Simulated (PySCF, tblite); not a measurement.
# C₄H₅OS−: tautomers

Wanted: tautomers for C₄H₅OS− (`C=C([S-])C(C)=O`).

Programs: tblite 0.8.0 and PySCF 2.14.0, with routines of our own; each step states its level. All values are computed. Atoms count from 0.

## 1. The starting structure

11 atoms, charge -1, multiplicity 1; geometry from: start built from the parent or by distance geometry.

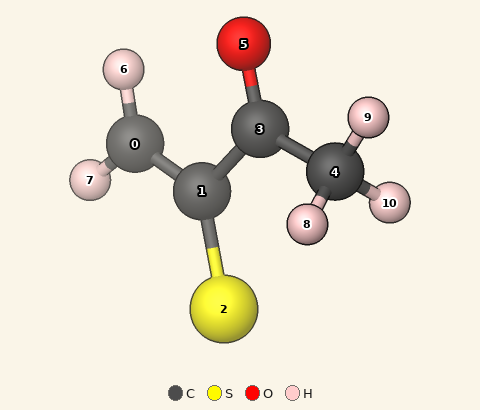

The starting geometry (carbon dark grey, sulfur yellow, oxygen red, hydrogen pink).

## 2. Relaxing the molecule with GFN2-xTB

The job: settings as JSON, then the geometry in Å.

```
{"job": {"kind": "relax", "xc": "GFN2-xTB", "basis": "xTB"}, "charge": -1, "multiplicity": 1}
C     -1.630800     0.283800     1.199500
C     -0.968600    -0.000900     0.065600
S     -1.652300    -0.479500    -1.429600
C      0.561100     0.099400     0.221700
C      1.446100    -0.232000    -0.931600
O      1.077500     0.409800     1.306300
H     -1.160400     0.579000     2.119800
H     -2.719400     0.263000     1.208500
H      1.321600    -1.271400    -1.262800
H      2.487300    -0.110900    -0.640900
H      1.248800     0.465100    -1.768800
```

The run is started by

```
$ OMP_NUM_THREADS=1 python redox_run.py task.json out
```

The driver reads the jobs from task.json and runs them one after another.

What it wrote:

```text
step      E/eV     max force
  0    -506.35920    2.044
  1    -506.43949    1.233
  2    -506.46182    0.568
  3    -506.47348    0.423
  4    -506.48564    0.236
  5    -506.49014    0.289
  6    -506.49836    0.286
  7    -506.50402    0.223
  8    -506.50889    0.191
  9    -506.51277    0.177
 10    -506.51672    0.177
 11    -506.52009    0.181
 12    -506.52273    0.168
 13    -506.52450    0.141
 14    -506.52578    0.111
 15    -506.52680    0.087
 16    -506.52756    0.079
 17    -506.52815    0.064
 18    -506.52862    0.057
 19    -506.52892    0.053
 20    -506.52908    0.031
 21    -506.52916    0.023
 22    -506.52922    0.025
 23    -506.52929    0.026
 24    -506.52935    0.023
 25    -506.52939    0.024
 26    -506.52942    0.019
 27    -506.52945    0.012
 28    -506.52946    0.011
 29    -506.52947    0.007
```

Along the way:

| step | energy from step 0 (eV) | largest force (eV/Å) |
| --- | --- | --- |
| 0 | 0.0000 | 2.0436 |
| 1 | -0.0803 | 1.2334 |
| 2 | -0.1026 | 0.5685 |
| 3 | -0.1143 | 0.4232 |
| 4 | -0.1264 | 0.2364 |
| 5 | -0.1309 | 0.2890 |
| 6 | -0.1392 | 0.2861 |
| 7 | -0.1448 | 0.2231 |
| 8 | -0.1497 | 0.1913 |
| 9 | -0.1536 | 0.1774 |
| 10 | -0.1575 | 0.1772 |
| 11 | -0.1609 | 0.1808 |
| 12 | -0.1635 | 0.1676 |
| 13 | -0.1653 | 0.1412 |
| 14 | -0.1666 | 0.1105 |
| 15 | -0.1676 | 0.0875 |
| 16 | -0.1684 | 0.0787 |
| 17 | -0.1689 | 0.0642 |
| 18 | -0.1694 | 0.0570 |
| 19 | -0.1697 | 0.0530 |
| 20 | -0.1699 | 0.0306 |
| 21 | -0.1700 | 0.0228 |
| 22 | -0.1700 | 0.0247 |
| 23 | -0.1701 | 0.0265 |
| 24 | -0.1702 | 0.0225 |
| 25 | -0.1702 | 0.0236 |
| 26 | -0.1702 | 0.0193 |
| 27 | -0.1703 | 0.0118 |
| 28 | -0.1703 | 0.0110 |
| 29 | -0.1703 | 0.0073 |

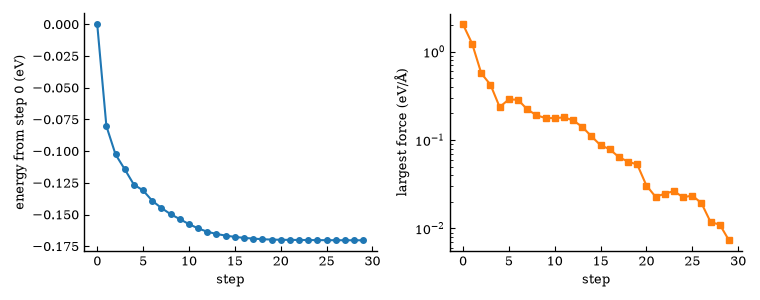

Energy and force, step by step.

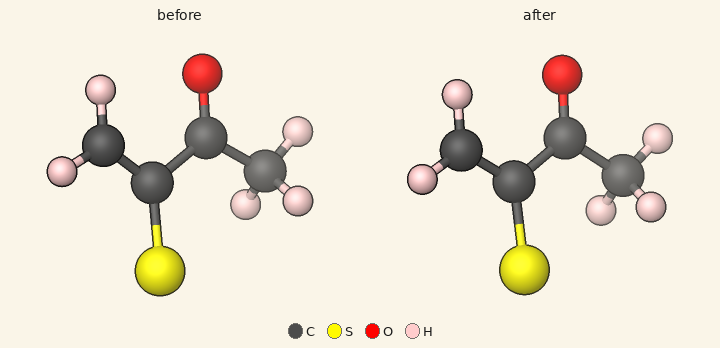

The geometry before (left) and after (right).

Distances of close pairs at the start and the end, largest changes first:

| bond | before (Å) | after (Å) | change (Å) |
| --- | --- | --- | --- |
| C1–C3 | 1.541 | 1.472 | -0.069 |
| C3–C4 | 1.491 | 1.513 | +0.022 |
| C4–H10 | 1.107 | 1.088 | -0.020 |
| C3–O5 | 1.241 | 1.223 | -0.017 |
| C0–C1 | 1.344 | 1.356 | +0.012 |
| C0–H7 | 1.089 | 1.077 | -0.012 |
| C4–H8 | 1.098 | 1.088 | -0.010 |
| C1–S2 | 1.712 | 1.717 | +0.005 |

The final coordinates are the input of the step that follows.

## 3. Vibrational analysis with GFN2-xTB

The job: settings as JSON, then the geometry in Å.

```
{"job": {"kind": "ir", "xc": "GFN2-xTB", "basis": "xTB"}, "charge": -1, "multiplicity": 1}
C     -1.653873     0.289319     1.185857
C     -0.871356     0.003578     0.116341
S     -1.487129    -0.464481    -1.416794
C      0.588665     0.100027     0.279528
C      1.423513    -0.228950    -0.938252
O      1.127054     0.424852     1.328877
H     -1.211588     0.578668     2.126222
H     -2.727950     0.236498     1.126485
H      1.199065    -1.243818    -1.258391
H      2.483648    -0.125281    -0.710150
H      1.140800     0.434930    -1.751929
```

What it wrote:

```text
mode    cm-1     km/mol
  1     -20.5     11.51
  2      49.2      1.93
  3     241.8     13.70
  4     322.9      8.06
  5     332.0      0.46
  6     414.5      0.43
  7     489.1     13.58
  8     557.5      0.01
  9     635.4      0.06
 10     705.0      3.39
 11     733.9     22.48
 12     856.5      1.80
 13     970.0     17.90
 14     981.4     11.49
 15    1097.8     41.51
 16    1224.6    148.03
 17    1355.0     24.55
 18    1371.5     28.44
 19    1449.4      4.28
 20    1459.4     13.02
 21    1534.8    162.48
 22    1684.0    288.32
 23    3005.0     68.85
 24    3024.0     14.57
 25    3037.1     29.74
 26    3067.6     43.55
 27    3108.9     76.62
ZPE 201.744  H(298)-E 222.928  G(298)-E 119.280 kJ/mol  S 347.64 J/(mol K)
```

The strongest bands and the atoms that carry them (share of the mass-weighted mode):

| cm⁻¹ | km/mol | atoms |
| --- | --- | --- |
| 1098 | 41.5 | C1 26 %, C3 18 %, H7 16 %, C0 12 % |
| 1225 | 148.0 | C3 43 %, C1 29 % |
| 1535 | 162.5 | C0 42 %, C1 41 % |
| 1684 | 288.3 | C3 61 %, O5 35 % |
| 3005 | 68.8 | H9 92 % |
| 3037 | 29.7 | H10 48 %, H8 46 % |
| 3068 | 43.5 | H6 83 %, H7 12 % |
| 3109 | 76.6 | H7 81 %, H6 10 % |

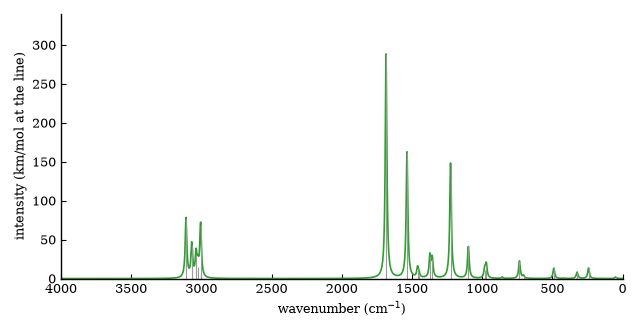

The infrared spectrum from these modes, unscaled. Lines are broadened to a width of 14 cm⁻¹ (Lorentzian).

## 4. Relaxing the molecule at B3LYP-D3(BJ)/ma-def2-SVP

Settings changed since step 3:

```diff
@@ -1,2 +1,2 @@
-{"job": {"kind": "ir", "xc": "GFN2-xTB", "basis": "xTB"}, "charge": -1, "multiplicity": 1}
+{"job": {"xc": "B3LYP", "basis": "ma-def2-SVP", "d3": "d3bj", "grid": 1, "kind": "geom"}, "charge": -1, "multiplicity": 1}
 C     -1.653873     0.289319     1.185857
```

What it wrote:

```text
step   0  E = -628.63665964  max force = 0.020758
step   1  E = -628.64054625  max force = 0.002664
step   2  E = -628.64059778  max force = 0.000182
step   3  E = -628.64059870  max force = 0.000059
optimisation converged
```

Wall time 30 s (1 thread of Intel Xeon Platinum 8375C at 2.90GHz, shared host); peak memory 0.51 GiB.

Step by step:

| step | energy from step 0 (eV) | largest force component (eV/Å) |
| --- | --- | --- |
| 0 | 0.0000 | 1.0674 |
| 1 | -0.1058 | 0.1370 |
| 2 | -0.1072 | 0.0094 |
| 3 | -0.1072 | 0.0030 |

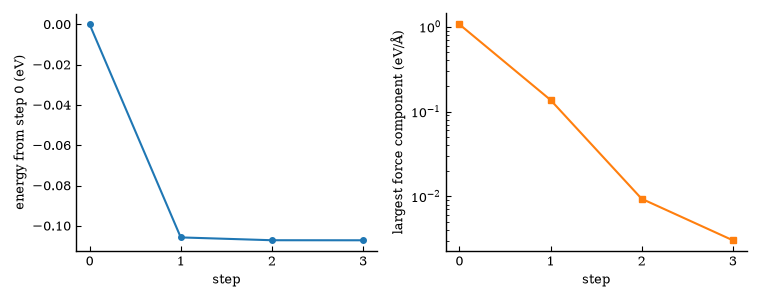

Energy and largest force along the relaxation.

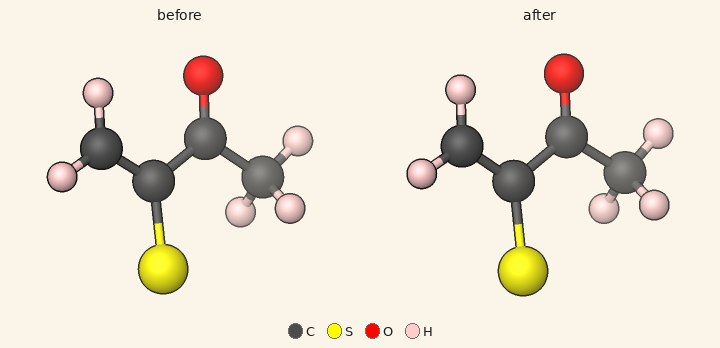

Before and after, at one scale.

Distances of close pairs at the start and the end, largest changes first:

| bond | before (Å) | after (Å) | change (Å) |
| --- | --- | --- | --- |
| C1–C3 | 1.472 | 1.520 | +0.047 |
| C1–S2 | 1.717 | 1.754 | +0.037 |
| C0–H7 | 1.077 | 1.092 | +0.015 |
| C0–H6 | 1.079 | 1.093 | +0.015 |
| C4–H8 | 1.088 | 1.101 | +0.013 |
| C4–H10 | 1.088 | 1.100 | +0.013 |
| C4–H9 | 1.089 | 1.100 | +0.011 |
| C0–C1 | 1.356 | 1.365 | +0.009 |

The final coordinates are the input of the step that follows.

| at the end point | value |
| --- | --- |
| point group (found at 0.08 Å tolerance) | Cs |
| rotational constants (GHz, main isotopes) | 4.333, 2.434, 1.573 |

## 5. Harmonic vibrations (C4H5OS−): B3LYP-D3(BJ)/ma-def2-SVP

The job: settings as JSON, then the geometry in Å.

```
{"job": {"xc": "B3LYP", "basis": "ma-def2-SVP", "d3": "d3bj", "grid": 2, "kind": "hessian"}, "charge": -1, "multiplicity": 1}
C     -1.672877     0.286612     1.191904
C     -0.928400    -0.011292     0.087289
S     -1.565097    -0.489676    -1.475181
C      0.576952     0.090826     0.268505
C      1.463912    -0.210416    -0.924254
O      1.095095     0.404403     1.335492
H     -1.184873     0.575565     2.126818
H     -2.763639     0.239741     1.152625
H      1.271074    -1.232135    -1.284905
H      2.516936    -0.081637    -0.633609
H      1.197110     0.445202    -1.766802
```

What it wrote:

```text
coarse grid: 10160 points
cycle   1  E = -628.3823522522  dE =  5.629e-01  |g| = 8.438e-01  |ddm| = 5.508e+00
cycle   2  E = -627.8858033409  dE =  4.965e-01  |g| = 1.763e+00  |ddm| = 2.338e+01
cycle   3  E = -628.5363307152  dE = -6.505e-01  |g| = 2.627e-01  |ddm| = 2.109e+01
cycle   4  E = -628.5541243260  dE = -1.779e-02  |g| = 6.321e-02  |ddm| = 1.428e+00
cycle   5  E = -628.5550277810  dE = -9.035e-04  |g| = 2.261e-02  |ddm| = 3.923e-01
cycle   6  E = -628.5551534190  dE = -1.256e-04  |g| = 9.390e-03  |ddm| = 1.747e-01
cycle   7  E = -628.5551787024  dE = -2.528e-05  |g| = 3.016e-03  |ddm| = 4.803e-02
cycle   8  E = -628.5551808083  dE = -2.106e-06  |g| = 8.519e-04  |ddm| = 1.043e-02
final grid: 94648 points
cycle   9  E = -628.6405906243  dE = -2.034e-05  |g| = 4.911e-03  |ddm| = 6.287e-02
cycle  10  E = -628.6405735642  dE =  1.706e-05  |g| = 9.582e-03  |ddm| = 2.851e-02
cycle  11  E = -628.6405961904  dE = -2.263e-05  |g| = 1.377e-03  |ddm| = 2.959e-02
cycle  12  E = -628.6405966450  dE = -4.545e-07  |g| = 1.191e-04  |ddm| = 5.228e-03
cycle  13  E = -628.6405966487  dE = -3.732e-09  |g| = 6.513e-05  |ddm| = 1.417e-03
cycle  14  E = -628.6405966499  dE = -1.220e-09  |g| = 3.428e-05  |ddm| = 6.092e-04
cycle  15  E = -628.6405966502  dE = -2.874e-10  |g| = 8.138e-06  |ddm| = 1.273e-04
cycle  16  E = -628.6405966502  dE = -2.160e-11  |g| = 2.952e-06  |ddm| = 3.247e-05
converged SCF energy = -628.6405966502

mode    cm-1
  1     -37.3
  2     115.9
  3     267.1
  4     371.1
  5     380.3
  6     422.3
  7     506.0
  8     602.2
  9     670.9
 10     678.3
 11     817.1
 12     831.7
 13     963.7
 14    1019.2
 15    1130.0
 16    1225.6
 17    1348.1
 18    1366.4
 19    1416.8
 20    1418.6
 21    1560.7
 22    1725.5
 23    3035.5
 24    3123.3
 25    3127.9
 26    3138.5
 27    3231.8
ZPE 206.545  H(298)-E 226.713  G(298)-E 125.482 kJ/mol  S 339.53 J/(mol K)
```

Wall time 4.4 min (1 thread of Intel Xeon Platinum 8375C at 2.90GHz, shared host); peak memory 2 GiB.

Zero-point energy 206.54 kJ/mol (xTB gave 201.74). The log holds an imaginary mode, so this geometry is no minimum and the value is not that of one.

## 6. Single point (C4H5OS−): wB97X-D3(BJ)/ma-def2-SVP

Geometry: B3LYP-D3(BJ)/ma-def2-SVP.

Settings changed since step 5:

```diff
@@ -1,2 +1,2 @@
-{"job": {"xc": "B3LYP", "basis": "ma-def2-SVP", "d3": "d3bj", "grid": 2, "kind": "hessian"}, "charge": -1, "multiplicity": 1}
+{"job": {"kind": "sp", "xc": "wB97X", "basis": "ma-def2-SVP", "d3": "d3bj", "grid": 2}, "charge": -1, "multiplicity": 1}
 C     -1.672877     0.286612     1.191904
```

What it wrote:

```text
coarse grid: 10160 points
cycle   1  E = -628.4505424387  dE =  7.050e-01  |g| = 8.413e-01  |ddm| = 4.994e+00
cycle   2  E = -628.3727746537  dE =  7.777e-02  |g| = 1.160e+00  |ddm| = 3.869e+00
cycle   3  E = -628.6235528637  dE = -2.508e-01  |g| = 9.680e-02  |ddm| = 2.398e+00
cycle   4  E = -628.6261262243  dE = -2.573e-03  |g| = 3.682e-02  |ddm| = 4.425e-01
cycle   5  E = -628.6265514459  dE = -4.252e-04  |g| = 1.203e-02  |ddm| = 1.767e-01
cycle   6  E = -628.6266077269  dE = -5.628e-05  |g| = 4.275e-03  |ddm| = 7.019e-02
cycle   7  E = -628.6266204308  dE = -1.270e-05  |g| = 1.981e-03  |ddm| = 3.448e-02
cycle   8  E = -628.6266226292  dE = -2.198e-06  |g| = 6.113e-04  |ddm| = 1.571e-02
final grid: 94648 points
cycle   9  E = -628.7036875598  dE = -1.347e-05  |g| = 5.287e-03  |ddm| = 4.777e-02
cycle  10  E = -628.7036840000  dE =  3.560e-06  |g| = 7.082e-03  |ddm| = 1.627e-02
cycle  11  E = -628.7036932981  dE = -9.298e-06  |g| = 3.945e-04  |ddm| = 1.061e-02
cycle  12  E = -628.7036933488  dE = -5.070e-08  |g| = 1.610e-04  |ddm| = 2.916e-03
cycle  13  E = -628.7036933686  dE = -1.972e-08  |g| = 7.626e-05  |ddm| = 1.643e-03
cycle  14  E = -628.7036933722  dE = -3.642e-09  |g| = 2.818e-05  |ddm| = 7.844e-04
converged SCF energy = -628.7036933722
```

It took 8.3 s on 1 thread of Intel Xeon Platinum 8375C at 2.90GHz, shared host; peak memory 0.6 GiB.

## 7. Single point (C₄H₅OS−): wB97X-D3(BJ)/ma-def2-SVP in N,N-dimethylformamide

Geometry: B3LYP-D3(BJ)/ma-def2-SVP.

Settings changed since step 6:

```diff
@@ -1,2 +1,2 @@
-{"job": {"kind": "sp", "xc": "wB97X", "basis": "ma-def2-SVP", "d3": "d3bj", "grid": 2}, "charge": -1, "multiplicity": 1}
+{"job": {"kind": "sp", "xc": "wB97X", "basis": "ma-def2-SVP", "d3": "d3bj", "grid": 2, "solvent": "N,N-dimethylformamide"}, "charge": -1, "multiplicity": 1}
 C     -1.672877     0.286612     1.191904
```

What it wrote:

```text
final grid: 94648 points
cycle   1  E = -628.7949749198  dE = -2.794e-03  |g| = 2.771e-02  |ddm| = 1.425e+00
cycle   2  E = -628.7953529080  dE = -3.780e-04  |g| = 1.574e-02  |ddm| = 3.640e-01
cycle   3  E = -628.7954588647  dE = -1.060e-04  |g| = 8.053e-03  |ddm| = 6.809e-02
cycle   4  E = -628.7955028691  dE = -4.400e-05  |g| = 3.290e-03  |ddm| = 5.677e-02
cycle   5  E = -628.7955141692  dE = -1.130e-05  |g| = 1.574e-03  |ddm| = 2.238e-02
cycle   6  E = -628.7955165969  dE = -2.428e-06  |g| = 8.745e-04  |ddm| = 1.035e-02
cycle   7  E = -628.7955172504  dE = -6.536e-07  |g| = 1.992e-04  |ddm| = 7.814e-03
cycle   8  E = -628.7955173007  dE = -5.031e-08  |g| = 7.780e-05  |ddm| = 2.182e-03
cycle   9  E = -628.7955173052  dE = -4.436e-09  |g| = 2.375e-05  |ddm| = 6.678e-04
converged SCF energy = -628.7955173052
```

Wall time 11 s (1 thread of Intel Xeon Platinum 8375C at 2.90GHz, shared host); peak memory 0.66 GiB.

## 8. Geometry optimisation with GFN2-xTB

This step treats C₄H₅OS−, `C=C(O)C(=C)[S-]`.

The job: settings as JSON, then the geometry in Å.

```
{"job": {"kind": "relax", "xc": "GFN2-xTB", "basis": "xTB"}, "charge": -1, "multiplicity": 1}
C     -1.662300    -0.156200     0.350400
C     -0.457100     0.325000     0.112500
O     -0.156400     1.637500     0.404900
C      0.563300    -0.601000    -0.403800
C      1.793200    -0.172900    -0.596600
S      0.105200    -2.325000    -0.706600
H     -1.834300    -1.193700     0.118100
H     -2.465700     0.484600     0.741800
H     -0.438400     1.984600     1.322900
H      2.538400    -0.847300    -0.983600
H      2.024800     0.869500    -0.411900
```

What it wrote:

```text
step      E/eV     max force
  0    -505.29123    2.242
  1    -505.44945    1.137
  2    -505.50817    1.223
  3    -505.55624    0.723
  4    -505.59994    0.556
  5    -505.62364    0.398
  6    -505.63704    0.393
  7    -505.65360    0.472
  8    -505.66507    0.317
  9    -505.67302    0.278
 10    -505.68265    0.333
 11    -505.69656    0.573
 12    -505.71316    0.654
 13    -505.73050    0.470
 14    -505.74218    0.319
 15    -505.74911    0.364
 16    -505.75187    0.565
 17    -505.75877    0.226
 18    -505.76106    0.127
 19    -505.76302    0.113
 20    -505.76456    0.147
 21    -505.76657    0.144
 22    -505.76761    0.079
 23    -505.76826    0.089
 24    -505.76893    0.097
 25    -505.76981    0.091
 26    -505.77065    0.080
 27    -505.77124    0.058
 28    -505.77160    0.054
 29    -505.77186    0.041
 30    -505.77210    0.037
 31    -505.77226    0.023
 32    -505.77232    0.016
 33    -505.77236    0.016
 34    -505.77239    0.016
 35    -505.77242    0.018
 36    -505.77245    0.014
 37    -505.77247    0.013
 38    -505.77249    0.011
 39    -505.77250    0.009
```

Step by step: (not every step is listed)

| step | energy from step 0 (eV) | largest force (eV/Å) |
| --- | --- | --- |
| 0 | 0.0000 | 2.2416 |
| 1 | -0.1582 | 1.1368 |
| 2 | -0.2169 | 1.2235 |
| 3 | -0.2650 | 0.7228 |
| 4 | -0.3087 | 0.5555 |
| 5 | -0.3324 | 0.3977 |
| 6 | -0.3458 | 0.3933 |
| 7 | -0.3624 | 0.4723 |
| 8 | -0.3738 | 0.3166 |
| 10 | -0.3914 | 0.3329 |
| 12 | -0.4219 | 0.6540 |
| 14 | -0.4510 | 0.3193 |
| 16 | -0.4606 | 0.5646 |
| 18 | -0.4698 | 0.1269 |
| 20 | -0.4733 | 0.1468 |
| 22 | -0.4764 | 0.0787 |
| 24 | -0.4777 | 0.0968 |
| 26 | -0.4794 | 0.0801 |
| 28 | -0.4804 | 0.0537 |
| 30 | -0.4809 | 0.0374 |
| 32 | -0.4811 | 0.0164 |
| 34 | -0.4812 | 0.0158 |
| 35 | -0.4812 | 0.0181 |
| 36 | -0.4812 | 0.0139 |
| 37 | -0.4812 | 0.0135 |
| 38 | -0.4813 | 0.0115 |
| 39 | -0.4813 | 0.0094 |

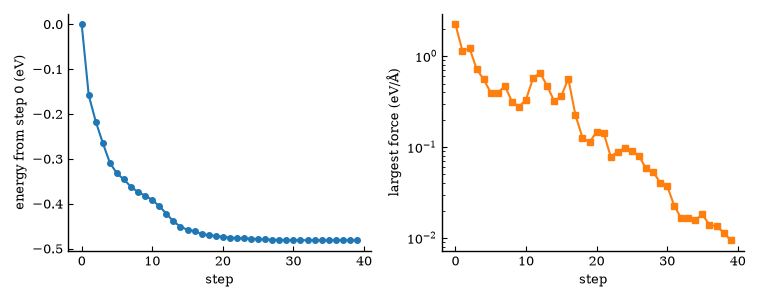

Energy and largest force along the relaxation.

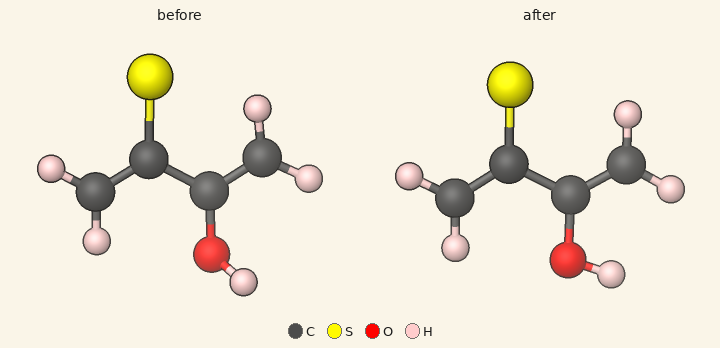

Before and after, at one scale.

Distances of close pairs at the start and the end, largest changes first:

| bond | before (Å) | after (Å) | change (Å) |
| --- | --- | --- | --- |
| C3–S5 | 1.809 | 1.718 | -0.091 |
| O2–H8 | 1.021 | 0.965 | -0.056 |
| C3–C4 | 1.316 | 1.349 | +0.033 |
| C0–H7 | 1.100 | 1.083 | -0.016 |
| C0–C1 | 1.319 | 1.332 | +0.013 |
| C1–O2 | 1.378 | 1.385 | +0.007 |
| C4–H10 | 1.084 | 1.079 | -0.005 |
| C0–H6 | 1.077 | 1.073 | -0.004 |

The final coordinates are the input of the step that follows.

## 9. Vibrational analysis with GFN2-xTB

The job: settings as JSON, then the geometry in Å.

```
{"job": {"kind": "ir", "xc": "GFN2-xTB", "basis": "xTB"}, "charge": -1, "multiplicity": 1}
C     -1.690166    -0.128587     0.407438
C     -0.419657     0.224604     0.218662
O      0.018910     1.484647     0.591427
C      0.602882    -0.642099    -0.381619
C      1.837030    -0.154078    -0.625749
S      0.138900    -2.256500    -0.741414
H     -2.023530    -1.105666     0.116567
H     -2.414367     0.541912     0.854571
H     -0.738295     1.951841     0.965115
H      2.599183    -0.776520    -1.064199
H      2.099959     0.865788    -0.392727
```

What it wrote:

```text
mode    cm-1     km/mol
  1      33.1      3.11
  2     238.7      5.40
  3     312.2      4.89
  4     334.8      2.21
  5     413.2      2.95
  6     451.3     11.60
  7     459.0    138.83
  8     568.7      0.50
  9     655.1      1.39
 10     700.2     16.64
 11     711.7      5.42
 12     743.4     22.07
 13     803.0     15.16
 14     866.4     17.28
 15     954.9     15.91
 16    1078.6    180.12
 17    1166.4     33.37
 18    1276.5     15.51
 19    1386.5     77.82
 20    1400.1      1.09
 21    1572.4     78.53
 22    1678.3     89.59
 23    3017.2    154.99
 24    3064.2     67.92
 25    3102.6     93.48
 26    3161.2     22.28
 27    3505.5      9.51
ZPE 201.303  H(298)-E 221.359  G(298)-E 121.189 kJ/mol  S 335.97 J/(mol K)
```

The strongest bands and the atoms that carry them (share of the mass-weighted mode):

| cm⁻¹ | km/mol | atoms |
| --- | --- | --- |
| 459 | 138.8 | H8 70 %, C3 12 % |
| 1079 | 180.1 | C1 15 %, C3 15 %, O2 14 %, H9 13 % |
| 1386 | 77.8 | H10 26 %, H9 24 %, H7 19 %, H6 16 % |
| 1572 | 78.5 | C3 44 %, C4 43 % |
| 1678 | 89.6 | C1 54 %, C0 38 % |
| 3017 | 155.0 | H7 92 % |
| 3064 | 67.9 | H10 87 % |
| 3103 | 93.5 | H9 85 % |

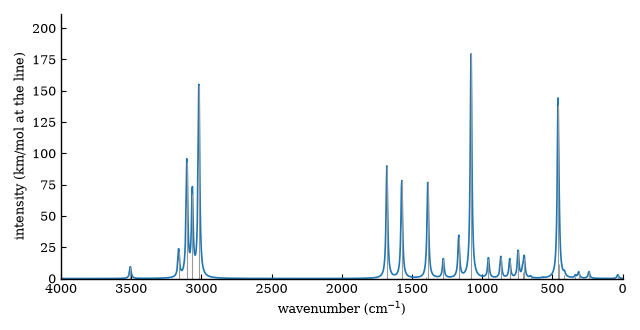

The infrared spectrum from these modes, unscaled. Lines are broadened to a width of 14 cm⁻¹ (Lorentzian).

(Part 1 of 2 ends here.)
